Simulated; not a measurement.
**RbBH4: one candidate structure**

Where does RbBH4 go from the start given, TbVO4 type (Fddd, No. 70)?

Program: an electronic-structure code. Level of theory: DFT PBE, scalar-relativistic, plane waves, PAW. These are calculated values, not measurements.

1 further run of the same task is left out (it didn't finish).

### Step 1. Starting point

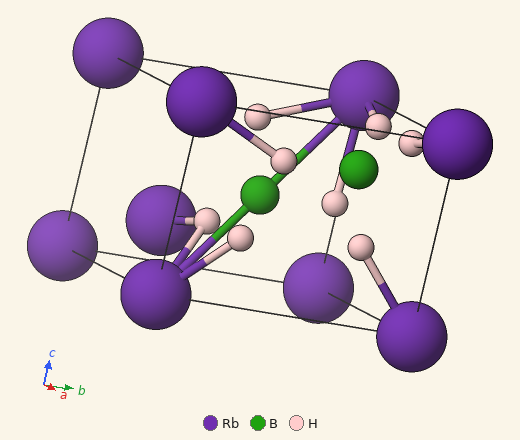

The starting structure, seen slightly off an axis (rubidium purple, boron green, hydrogen pink). Atoms on the faces are drawn again on the opposite ones.

As a file:

```xyz
12
Lattice="0.0000 5.1144 5.2215 3.2206 0.0000 5.2215 3.2206 5.1144 0.0000" Properties=species:S:1:pos:R:3 pbc="T T T"
Rb    0.0000    0.0000    0.0000
Rb    1.6103    2.5572    2.6108
B     3.2206    5.1144    5.2215
B     4.8309    7.6717    7.8323
H     4.3440    4.1621    6.1739
H     4.3440    6.0667    4.2691
H     2.0973    6.0667    6.1739
H     2.0973    4.1621    4.2691
H     3.7076    8.6240    6.8799
H     3.7076    6.7193    8.7847
H     5.9543    6.7193    6.8799
H     5.9543    8.6240    8.7847
```

### Step 2. A first look at the start

input.yaml reads:

```yaml
crystal:
  lattice:
    - [0.0, 5.1144385949, 5.2215312368]
    - [3.2206327154, 0.0, 5.2215312368]
    - [3.2206327154, 5.1144385949, 0.0]
  atoms:
    - { symbol: Rb, position: [0.0, 0.0, 0.0] }
    - { symbol: Rb, position: [0.25, 0.25, 0.25] }
    - { symbol: B, position: [0.5, 0.5, 0.5] }
    - { symbol: B, position: [0.75, 0.75, 0.75] }
    - { symbol: H, position: [0.3237, 0.8587, 0.4901] }
    - { symbol: H, position: [0.3275, 0.4901, 0.8587] }
    - { symbol: H, position: [0.8587, 0.3237, 0.3275] }
    - { symbol: H, position: [0.4901, 0.3275, 0.3237] }
    - { symbol: H, position: [0.9263, 0.3913, 0.7599] }
    - { symbol: H, position: [0.9225, 0.7599, 0.3913] }
    - { symbol: H, position: [0.3913, 0.9263, 0.9225] }
    - { symbol: H, position: [0.7599, 0.9225, 0.9263] }
basis:
  ecutwfc: 420
kpoints:
  mp_grid: { grid: [4, 4, 4] }
hamiltonian:
  xc: pbe
scf:
  occupations: { method: gaussian, width: 0.1 }
  lower_state_search: "off"
output:
  forces: true
  stress: true
  eigenvalues: true
```

On the command line:

```sh
dft run input.yaml --threads 1 --pin off --max-ram 2560MiB --backend cpu --events-out ev --progress --plain --runs-dir out
```

Output (excerpt; [...] marks lines left out):

```text
[...]
SCF converged after 6 iterations
Free energy (F): -6965.704131 eV
[...]
E sigma→0 (E₀):  -6965.704131 eV
Fermi energy:    1.191853 eV
[...]
--- Forces (eV/Å), atoms counted from 1 ---
  atom   1  Rb     0.00000000     0.00000000    -0.00000000
  atom   2  Rb    -0.00000000    -0.00000000     0.00000000
  atom   3  B      0.00000000     0.00000000    -0.00000000
  atom   4  B     -0.00000000    -0.00000000     0.00000000
  atom   5  H     -2.59630792     1.93251545    -1.94745045
  atom   6  H     -2.59630792    -1.93251545     1.94745045
  atom   7  H      2.59630792    -1.93251545    -1.94745045
  atom   8  H      2.59630792     1.93251545     1.94745045
[...]
--- Stress (GPa, compression-positive) ---
      -11.223036       0.000000       0.000000
        0.000000      -5.948915      -0.000000
        0.000000      -0.000000      -5.540876
  P = ⅓ Tr σ = -7.5709 GPa (-75.709 kbar)
--- Band table (eV; the first three rows and the last of 18) ---
  k-point 0: bands = ["-24.4887", "-24.4156", "-9.1146", "-9.0869", "-8.7786", "-8.7309", "-8.6047", "-8.6024", "-5.3915", "-4.3357", "-0.9873", "-0.7215", "-0.6538", "-0.6305", "-0.4212", "-0.3806", "2.5175", "4.3728", "4.4176", "4.9162", "5.0804", "5.0849", "6.2545", "6.2801", "7.0731"]
[...]
```

Run time: 5 s. Hardware: 1 thread of Arm Neoverse V1, shared host; peak memory 0.41 GiB.

From the probe: pressure -7.6 GPa, largest force 3.78 eV/Å, gap on this mesh 2.65 eV. With stress or forces this large, a rough relaxation on a coarse mesh goes ahead of the careful one.

(Continued in part 2 of 4.)
